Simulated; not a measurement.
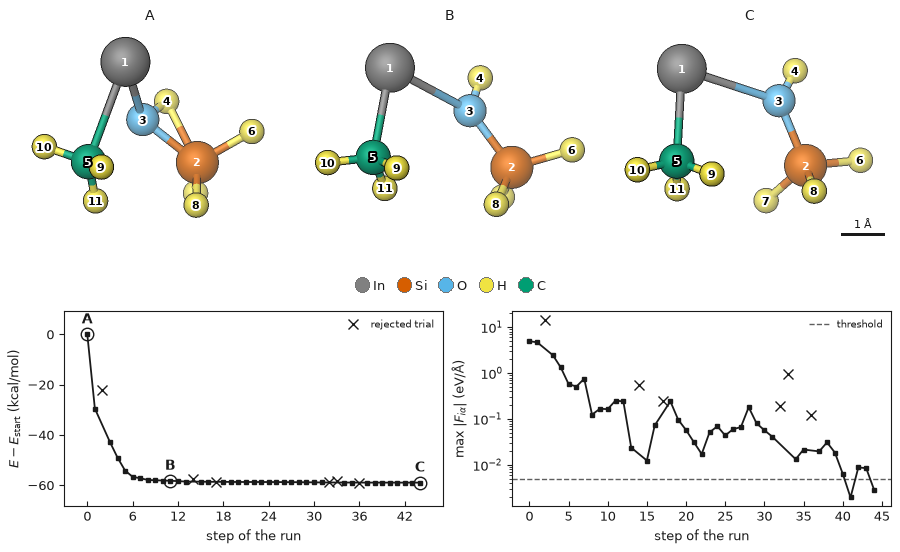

Frames of a relaxation of CH7InOSi (started from a transition state, displaced along its imaginary mode), marked on the history of the run. Style: ball-and-stick. Shown from a free direction.

All numbers below come from an electronic-structure code, RKS PBE0-D4/def2-TZVP. Settings: force threshold 0.005 eV/Å; at most 200 steps.

Q: Describe the path.

A: Over 38 accepted moves (44 points after the start) the energy falls by 58.9 kcal/mol. The largest force component goes from 5 to 0.0029 eV/Å. The line search rejected the trial steps at points 2, 14, 17, 32, 33, 36 of the run, counted from 0. The forces were under the threshold at step 41 (counted from 0), but the run went on from there. In1 moves most after the best rigid fit: 1.22 Å. By element the largest moves are In 1.22 Å, H 1.11 Å, O 0.97 Å, C 0.28 Å, Si 0.21 Å. Some distances before and after: Si2–H4 1.807 → 2.274 Å, In1–O3 2.328 → 2.674 Å, In1–C5 2.515 → 2.251 Å, O3–H4 1.193 → 0.959 Å. Bond angles that change, for instance: Si2–O3–H4 77.2° → 117.3°, In1–C5–H11 139.5° → 112.1°, In1–C5–H9 88.1° → 111.8°. Among other motions, groups turn about In1–C5 by about 75°. From step 0 to 11: In1 moves most (0.94 Å), energy −58.2 kcal/mol. From step 11 to 44: H7 moves most (1.16 Å), energy −0.73 kcal/mol.

| step | E − E(0), kcal/mol | largest force component, eV/Å | note |
| --- | --- | --- | --- |
| 0 | 0.00 | 4.9547 |  |
| 1 | -29.48 | 4.7035 |  |
| 2 | -22.00 | 14.6433 | rejected |
| 3 | -42.82 | 2.4582 |  |
| 4 | -48.99 | 1.3388 |  |
| 5 | -54.14 | 0.5809 |  |
| 6 | -56.63 | 0.5105 |  |
| 7 | -57.19 | 0.7578 |  |
| 8 | -57.86 | 0.1252 |  |
| 9 | -58.00 | 0.1676 |  |
| 10 | -58.10 | 0.1646 |  |
| 12 | -58.33 | 0.2416 |  |
| 14 | -57.60 | 0.5422 | rejected |
| 15 | -58.56 | 0.0125 |  |
| 17 | -58.58 | 0.2527 | rejected |
| 19 | -58.67 | 0.0966 |  |
| 21 | -58.68 | 0.0314 |  |
| 23 | -58.69 | 0.0513 |  |
| 24 | -58.70 | 0.0698 |  |
| 26 | -58.73 | 0.0602 |  |
| 28 | -58.76 | 0.1811 |  |
| 30 | -58.82 | 0.0571 |  |
| 31 | -58.87 | 0.0415 |  |
| 33 | -58.45 | 0.9533 | rejected |
| 35 | -58.91 | 0.0217 |  |
| 37 | -58.93 | 0.0198 |  |
| 39 | -58.93 | 0.0187 |  |
| 40 | -58.93 | 0.0065 |  |
| 42 | -58.93 | 0.0089 |  |
| 44 | -58.93 | 0.0029 |  |

Timing: the PBE0-D4/def2-TZVP run behind this (11 atoms in its input) took 88 s (wall time) on 8 threads of Arm Neoverse V1. The command was `dft run in.yaml --threads 8 --pin off --events-out ev --progress --plain --max-ram 19148MiB`. The host was shared, so the time is rough. The program was a development build.
